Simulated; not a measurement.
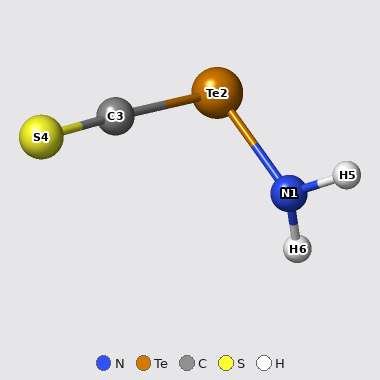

The system is CH2NSTe, SMILES N[Te][C+]=S, charge +1; the picture shows the reference structure. The first coordinate is: bond length N1–Te2; the second: bond length N1–H6. Nothing is relaxed (all other coordinates rigid). The grid has 15 × 15 points. Energies: kJ/mol, counted from the relaxed molecule at the same level. The reference is spin-restricted, which grows unreliable where a bond is stretched far. Theory: RKS SPW92 (LDA)/def2-TZVP.

Its coordinates:

```xyz
6

N    -0.6399    0.8451   -0.3675
Te    0.8265    0.5631    0.9043
C     0.8995   -1.3991    0.4626
S     0.9073   -2.8627    0.0897
H    -0.4079    1.3963   -1.1967
H    -1.5468    1.0742    0.0449
```

Range: bond length N1–Te2 from 1.648 to 2.550 Å; bond length N1–H6 from 0.838 to 1.533 Å.

**Predict the map.**

The lowest grid point is at bond length N1–Te2 = 1.970 Å, bond length N1–H6 = 1.037 Å, 0.5 kJ/mol from the relaxed molecule at the same level. It is the only kind of minimum in the scanned range. The highest grid point, bond length N1–Te2 = 1.648 Å, bond length N1–H6 = 1.533 Å, lies 392 kJ/mol above the lowest. Round the minimum the two coordinates are nearly uncoupled.

| bond length N1–H6 ↓, bond length N1–Te2 → | 1.648 | 1.712 | 1.777 | 1.841 | 1.905 | 1.970 | 2.034 | 2.099 | 2.163 | 2.228 | 2.292 | 2.357 | 2.421 | 2.485 | 2.550 |
| --- | --- | --- | --- | --- | --- | --- | --- | --- | --- | --- | --- | --- | --- | --- | --- |
| 1.533 | 392 | 312 | 259 | 229 | 215 | 212 | 218 | 230 | 246 | 264 | 284 | 305 | 325 | 344 | 363 |
| 1.484 | 370 | 289 | 235 | 205 | 190 | 187 | 193 | 205 | 221 | 239 | 259 | 280 | 300 | 320 | 338 |
| 1.434 | 346 | 264 | 211 | 179 | 164 | 161 | 167 | 179 | 195 | 214 | 234 | 255 | 275 | 294 | 313 |
| 1.384 | 322 | 239 | 185 | 154 | 138 | 135 | 141 | 153 | 168 | 187 | 208 | 229 | 249 | 269 | 288 |
| 1.335 | 298 | 215 | 161 | 129 | 113 | 110 | 115 | 127 | 143 | 162 | 182 | 204 | 224 | 244 | 263 |
| 1.285 | 274 | 191 | 136 | 104 | 88 | 85 | 90 | 102 | 118 | 137 | 157 | 179 | 200 | 220 | 239 |
| 1.236 | 252 | 168 | 113 | 81 | 65 | 61 | 66 | 78 | 94 | 114 | 134 | 156 | 177 | 197 | 216 |
| 1.186 | 232 | 147 | 92 | 59 | 43 | 39 | 45 | 57 | 73 | 92 | 113 | 134 | 155 | 176 | 196 |
| 1.136 | 214 | 130 | 74 | 41 | 25 | 21 | 26 | 38 | 54 | 74 | 94 | 116 | 138 | 158 | 178 |
| 1.087 | 202 | 117 | 61 | 28 | 11 | 8 | 13 | 25 | 41 | 60 | 81 | 103 | 125 | 146 | 166 |
| 1.037 | 195 | 110 | 54 | 21 | 4 | 1 | 6 | 18 | 34 | 54 | 75 | 97 | 118 | 139 | 160 |
| 0.987 | 198 | 112 | 56 | 23 | 7 | 3 | 8 | 20 | 37 | 56 | 77 | 100 | 121 | 143 | 163 |
| 0.938 | 213 | 127 | 71 | 38 | 21 | 17 | 23 | 35 | 51 | 71 | 92 | 115 | 137 | 158 | 179 |
| 0.888 | 245 | 159 | 103 | 70 | 53 | 50 | 55 | 67 | 84 | 104 | 125 | 147 | 170 | 191 | 212 |
| 0.838 | 300 | 215 | 158 | 125 | 109 | 105 | 111 | 123 | 139 | 160 | 181 | 204 | 226 | 248 | 269 |

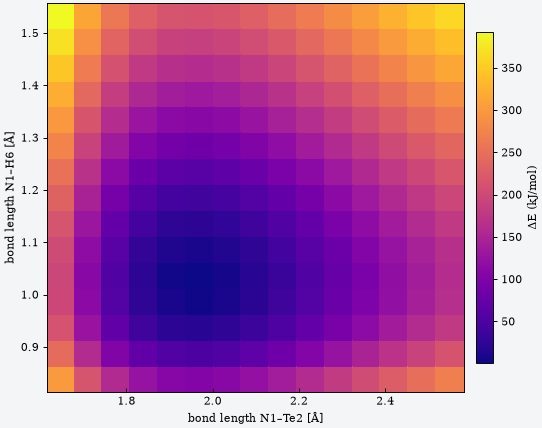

The picture shows one coloured cell a grid point.

Time for the 225 points that were run: 21 min on 1 thread of Arm Neoverse N1, with other jobs on the host.
